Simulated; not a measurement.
Geometry relaxation, with input and output: C₃F₆

The run: geometry relaxation of C₃F₆. Method and program: r2SCAN/def2-SVP, RKS.

The geometry comes from this level: PBE0-D4/def2-TZVP.

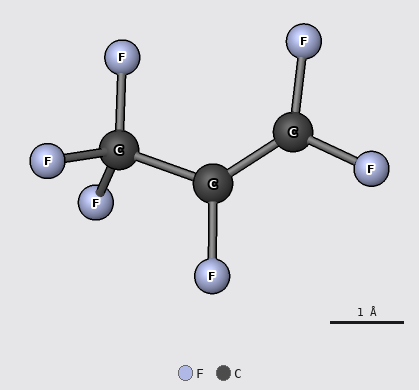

Fig. 1: The input geometry (ball-and-stick view, seen at an oblique angle).

**The input**
```yaml
crystal:
  periodic: [false, false, false]
  atoms:
    - symbol: F
      position_ang: [2.023520, -0.271130, 0.593250]
    - symbol: C
      position_ang: [1.311770, -0.079850, -0.478440]
    - symbol: F
      position_ang: [2.048190, -0.035240, -1.552840]
    - symbol: C
      position_ang: [-0.006940, 0.057990, -0.514960]
    - symbol: F
      position_ang: [-0.607110, 0.248910, -1.687470]
    - symbol: C
      position_ang: [-0.955770, 0.025720, 0.641250]
    - symbol: F
      position_ang: [-1.850240, -0.954150, 0.485310]
    - symbol: F
      position_ang: [-1.637730, 1.171760, 0.718770]
    - symbol: F
      position_ang: [-0.325700, -0.164010, 1.795120]
basis:
  gaussian: {orbitals: def2-SVP}
hamiltonian: {xc: r2scan}
relax: {}
```

Machine: 8 threads of Arm Neoverse V2, 24 GiB of memory available, shared host.

Command:
```bash
dft run run.yaml --threads 8 --pin off --max-ram 17400MiB --events-out events.jsonl --progress --plain --runs-dir runs
```

**Output**
```
The last accepted step is kept in runs//last_step.txt (removed where the run ends without a failure and the disk answers)
Functional definition: r2SCAN
  name "r2SCAN"
  parameter k0 = 0.174
  parameter k1 = 0.065
  parameter a1 = 4.9479
  exchange = r2scan_x(k0 = k0, k1 = k1, a1 = a1)
  correlation = r2scan_c
1362 factors; their error is unknown
mean field evaluation 1: about -19384.5410 eV, gradient 4.4e1 eV
mean field evaluation 2: about -19382.0476 eV, gradient 5.7e1 eV
mean field evaluation 4: about -19387.4595 eV, gradient 4.0e0 eV
mean field evaluation 8: about -19387.4962 eV, gradient 1.3e-1 eV
mean field evaluation 16: about -19387.3909 eV, gradient 7.7e-4 eV
mean field -19387.39086786 eV, -712.4734731482 hartree, gradient 2.6e-5 eV, S^2 0.000000; 0 other end points of the search recorded, 0 dependent functions left out
the calculation of the forces begins
reference -19387.39087163 eV, -712.4734732867 hartree; 36, 36 occupied and 90, 90 virtual orbitals, 1362 factors
relax step   1: F+E_penalty+E_count = -19387.39086786 eV  Δ(F+E_penalty+E_count) = +0.000e0 eV  max|allowed force component| = 6.893e-1 eV/Å  Δτ_max = 0.0000 Å  (30 SCF iters, accepted)
these checks for a lower state are left out or cut short: starts, cluster_reference, orbital_swaps, neighbouring_geometries, increment
1362 factors; their error is unknown
mean field -19387.40201436 eV, -712.4738827745 hartree, gradient 1.3e-5 eV, S^2 0.000000; 0 other end points of the search recorded, 0 dependent functions left out
the calculation of the forces begins
reference -19387.40201813 eV, -712.4738829132 hartree; 36, 36 occupied and 90, 90 virtual orbitals, 1362 factors
relax step   2: F+E_penalty+E_count = -19387.40201436 eV  Δ(F+E_penalty+E_count) = -1.115e-2 eV  max|allowed force component| = 1.471e-1 eV/Å  Δτ_max = 0.0088 Å  (32 SCF iters, accepted)
these checks for a lower state are left out or cut short: starts, cluster_reference, orbital_swaps, neighbouring_geometries, increment
1362 factors; their error is unknown
mean field evaluation 32: about -19387.4032 eV, gradient 1.3e-3 eV
mean field -19387.40322078 eV, -712.4739271098 hartree, gradient 1.3e-5 eV, S^2 0.000000; 0 other end points of the search recorded, 0 dependent functions left out
the calculation of the forces begins
reference -19387.40322455 eV, -712.4739272484 hartree; 36, 36 occupied and 90, 90 virtual orbitals, 1362 factors
relax step   3: F+E_penalty+E_count = -19387.40322078 eV  Δ(F+E_penalty+E_count) = -1.206e-3 eV  max|allowed force component| = 2.642e-2 eV/Å  Δτ_max = 0.0039 Å  (33 SCF iters, accepted)
these checks for a lower state are left out or cut short: starts, cluster_reference, orbital_swaps, neighbouring_geometries, increment
1362 factors; their error is unknown
mean field -19387.40324077 eV, -712.4739278444 hartree, gradient 7.6e-5 eV, S^2 0.000000; 0 other end points of the search recorded, 0 dependent functions left out
the calculation of the forces begins
reference -19387.40324454 eV, -712.4739279830 hartree; 36, 36 occupied and 90, 90 virtual orbitals, 1362 factors
relax step   4: F+E_penalty+E_count = -19387.40324077 eV  Δ(F+E_penalty+E_count) = -1.999e-5 eV  max|allowed force component| = 7.145e-3 eV/Å  Δτ_max = 0.0010 Å  (21 SCF iters, accepted)
```

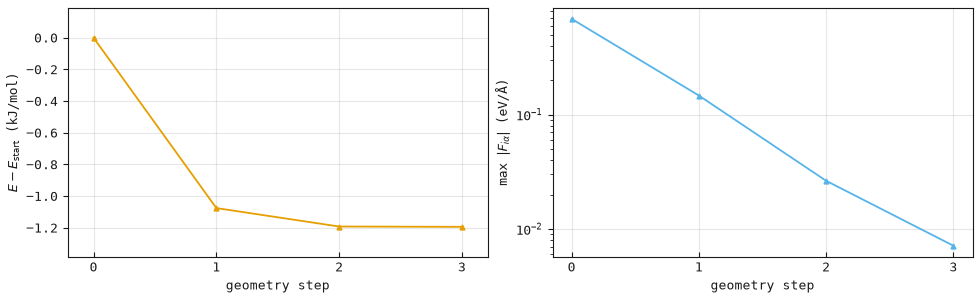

Fig. 2: Progress of the relaxation, step by step (the first geometry is step 0 here and step 1 in the log). F3 moves most after the best rigid fit: 0.012 Å. By element the largest moves are F 0.012 Å, C 0.009 Å. Distances before and after: C2–C4 1.326 → 1.341 Å, C6–F7 1.336 → 1.341 Å, C2–F3 1.303 → 1.308 Å, C4–F5 1.331 → 1.336 Å. After 3 geometry steps the energy has fallen by 1.19 kJ/mol. The largest force component goes from 0.69 to 0.0071 eV/Å. (Atoms are counted from 1 in the order of the input.)

```
1362 factors; their error is unknown
mean field -19387.40324077 eV, -712.4739278444 hartree, gradient 7.6e-5 eV, S^2 0.000000; 1 other end points of the search recorded, 0 dependent functions left out
the calculation of the forces begins
reference -19387.40324454 eV, -712.4739279830 hartree; 36, 36 occupied and 90, 90 virtual orbitals, 1362 factors
Total energy: -19387.40324454 eV, -712.4739279830 hartree
Atom 0 at     2.029323    -0.272389     0.601591 Å, force    -0.005643     0.000487     0.000979 eV/Å
Atom 1 at     1.320828    -0.080659    -0.479201 Å, force     0.006910     0.000295    -0.007045 eV/Å
Atom 2 at     2.058944    -0.035758    -1.558373 Å, force    -0.004171     0.000091     0.002583 eV/Å
Atom 3 at    -0.011987     0.058614    -0.516203 Å, force    -0.000914    -0.000822     0.007145 eV/Å
Atom 4 at    -0.615395     0.250147    -1.692389 Å, force     0.001658    -0.000230    -0.000512 eV/Å
Atom 5 at    -0.960159     0.026180     0.640939 Å, force     0.000693     0.000681    -0.006541 eV/Å
Atom 6 at    -1.858917    -0.957247     0.486467 Å, force     0.000442     0.001964     0.001399 eV/Å
Atom 7 at    -1.645355     1.176308     0.720936 Å, force     0.000155    -0.002205     0.001117 eV/Å
Atom 8 at    -0.317293    -0.165197     1.796223 Å, force     0.000870    -0.000260     0.000875 eV/Å
Dipole moment:     0.229484    -0.020034    -0.028505 e Å
```

**Trajectory as extended XYZ (Å, eV, eV/Å), 4 frames, from step=1 to step=4**
```
9
Properties=species:S:1:pos:R:3:forces:R:3 step=1 energy=-19387.39087
F     2.0235   -0.2711    0.5933    0.1367  -0.0513   0.3396
C     1.3118   -0.0799   -0.4784    0.6123  -0.0602  -0.0180
F     2.0482   -0.0352   -1.5528    0.1502   0.0176  -0.2958
C    -0.0069    0.0580   -0.5150   -0.6893   0.0518   0.1663
F    -0.6071    0.2489   -1.6875   -0.1474   0.0394  -0.2209
C    -0.9558    0.0257    0.6412    0.0395   0.0147  -0.1679
F    -1.8502   -0.9542    0.4853   -0.1957  -0.2087  -0.0694
F    -1.6377    1.1718    0.7188   -0.1492   0.2527  -0.0190
F    -0.3257   -0.1640    1.7951    0.2429  -0.0560   0.2852
9
Properties=species:S:1:pos:R:3:forces:R:3 step=2 energy=-19387.40201
F     2.0301   -0.2722    0.5977    0.0246  -0.0159   0.1218
C     1.3188   -0.0805   -0.4789    0.1359  -0.0109  -0.0247
F     2.0561   -0.0356   -1.5568    0.0363   0.0071  -0.0980
C    -0.0107    0.0584   -0.5154   -0.1471   0.0063   0.0779
F    -0.6137    0.2498   -1.6899   -0.0410   0.0121  -0.0727
C    -0.9596    0.0260    0.6419    0.0394   0.0084  -0.1108
F    -1.8561   -0.9564    0.4855   -0.0800  -0.0715  -0.0158
F    -1.6429    1.1750    0.7196   -0.0639   0.0875   0.0017
F    -0.3220   -0.1646    1.7963    0.0958  -0.0231   0.1206
9
Properties=species:S:1:pos:R:3:forces:R:3 step=3 energy=-19387.40322
F     2.0302   -0.2725    0.6011   -0.0125   0.0006   0.0066
C     1.3208   -0.0807   -0.4791    0.0195  -0.0005  -0.0137
F     2.0589   -0.0358   -1.5584   -0.0083   0.0008   0.0011
C    -0.0119    0.0586   -0.5161   -0.0074  -0.0014   0.0180
F    -0.6155    0.2502   -1.6921    0.0022  -0.0001  -0.0021
C    -0.9603    0.0262    0.6413    0.0072   0.0023  -0.0264
F    -1.8588   -0.9573    0.4862   -0.0043   0.0012   0.0031
F    -1.6453    1.1764    0.7206   -0.0044  -0.0009   0.0031
F    -0.3181   -0.1651    1.7965    0.0080  -0.0020   0.0103
9
Properties=species:S:1:pos:R:3:forces:R:3 step=4 energy=-19387.40324
F     2.0293   -0.2724    0.6016   -0.0056   0.0005   0.0010
C     1.3208   -0.0807   -0.4792    0.0069   0.0003  -0.0070
F     2.0589   -0.0358   -1.5584   -0.0042   0.0001   0.0026
C    -0.0120    0.0586   -0.5162   -0.0009  -0.0008   0.0071
F    -0.6154    0.2501   -1.6924    0.0017  -0.0002  -0.0005
C    -0.9602    0.0262    0.6409    0.0007   0.0007  -0.0065
F    -1.8589   -0.9572    0.4865    0.0004   0.0020   0.0014
F    -1.6454    1.1763    0.7209    0.0002  -0.0022   0.0011
F    -0.3173   -0.1652    1.7962    0.0009  -0.0003   0.0009
```

**Results in brief**

| quantity | value |
| --- | --- |
| outcome | converged |
| total energy | −712.473928 hartree |
| basis functions | 126 |
| largest force | 0.010 eV/Å |
| SCF solution under orbital rotations | stable |
| dipole moment | 1.11 D |
| wall time | 6 s (CPU time 42 s) |
| peak memory | 0.22 GiB |
